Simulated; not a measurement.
# TaN/ZnO/TiN, plane by plane

A film of ZnO between TaN and TiN, with empty space beyond the electrodes. The picture shows the structure after relaxing the atoms with PBE.

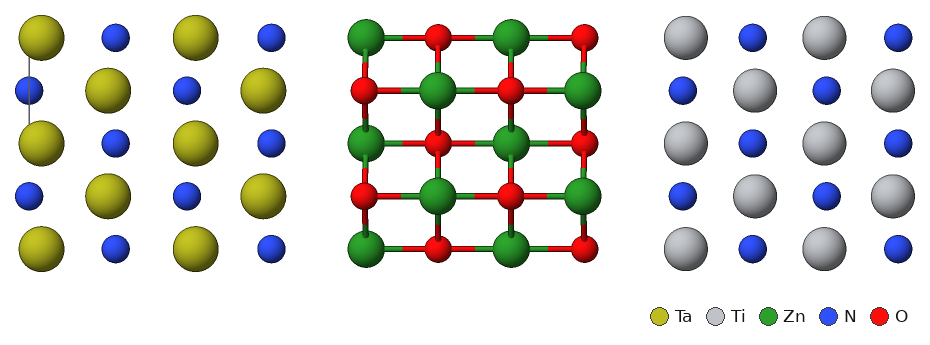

ZnO has the rock-salt structure here. Left to right the picture shows four planes of TaN, four planes that hold Zn and O, and four planes of TiN. From its first to its last plane the ZnO film measures 6.40 Å. Next to it the electrodes' nearest planes stand 2.87 Å away on the left and 2.95 Å on the right. To share one net in the plane, the materials are stretched (+) or compressed (−) along the interface: TaN by −1.0 %, ZnO by +1.1 % and TiN by +2.9 %.

| plane | atoms | distance to the next (Å) |
| --- | --- | --- |
| 1 | 1 N and 1 Ta | 2.24 |
| 2 | 1 N and 1 Ta | 2.33 |
| 3 | 1 N and 1 Ta | 2.23 |
| 4 | 1 N and 1 Ta | 2.87 |
| 5 | 1 O and 1 Zn | 2.13 |
| 6 | 1 O and 1 Zn | 2.14 |
| 7 | 1 O and 1 Zn | 2.13 |
| 8 | 1 O and 1 Zn | 2.95 |
| 9 | 1 N and 1 Ti | 2.04 |
| 10 | 1 N and 1 Ti | 2.10 |
| 11 | 1 N and 1 Ti | 2.05 |
| 12 | 1 N and 1 Ti |  |

Run time: 4 min on 4 threads of Arm Neoverse V2, shared host (relaxation of atoms, PBE, TaTiZnN2O, 24 atoms, k-mesh 8×8×1, cutoff 420 eV).
